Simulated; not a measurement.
SiN$_{2}$ (Pn-3m, No. 224): the end point of a relaxation with DFT PBE, scalar-relativistic, plane waves, PAW; the starting structure was generated, so it need not be a known form of this composition.

```cif
data_structure
_symmetry_space_group_name_H-M 'Pn-3m:1'
_symmetry_Int_Tables_number 224
_cell_length_a 3.9753
_cell_length_b 3.9753
_cell_length_c 3.9753
_cell_angle_alpha 90.000
_cell_angle_beta 90.000
_cell_angle_gamma 90.000
_cell_volume 62.82
loop_
_atom_site_label
_atom_site_type_symbol
_atom_site_symmetry_multiplicity
_atom_site_Wyckoff_symbol
_atom_site_fract_x
_atom_site_fract_y
_atom_site_fract_z
_atom_site_occupancy
Si1 Si 2 a 0.00000 0.00000 0.00000 1
N1 N 4 b 0.25000 0.25000 0.25000 1
```

> What will a dark-field STEM-like image along [111] show? Simulated incoherent Z contrast: every atom adds Z^1.7 spread by a probe of 0.75 Å full width; channelling and multiple scattering are left out. The probe carries 25 % of its weight in a tail 2.5 times as wide.

The columns repeat on a hexagonal net with a repeat of 3.25 Å (plane group p6mm). The brightest columns hold 2 Si + 1 N per repeat; in falling brightness follow 1 N (about 15 %). Brightness is counted from the darkest point of the image. The shortest distance between visible columns is 1.62 Å in projection. Along the beam the structure repeats every 6.89 Å (by the cell; the image doesn't show it).

```tsv
column	atoms along the beam per repeat	peak brightness
2 Si + N	2 Si, 1 N	100 %
N	1 N	15 %
```

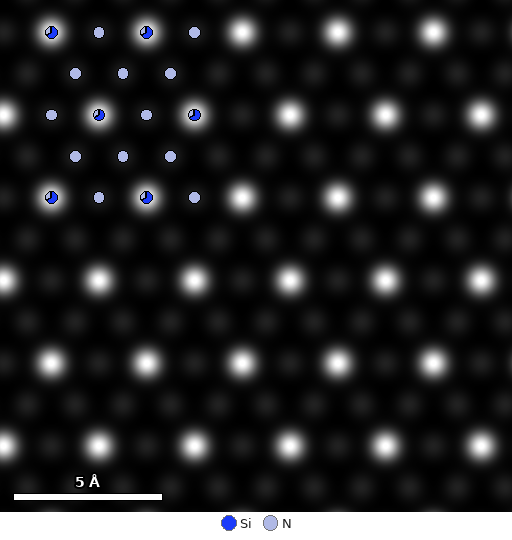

The simulated image, with the columns of the model marked in one corner.

Cost: the PBE cell relaxation behind this (6 atoms in its input) took 40 s of wall time on one thread of Arm Neoverse V1, with a peak memory of 0.4 GiB. Launch command: `dft run input.yaml --threads 1 --pin off --max-ram 2560MiB --backend cpu --events-out ev --progress --plain --runs-dir out`. The host was shared with other jobs. The program was a development build.
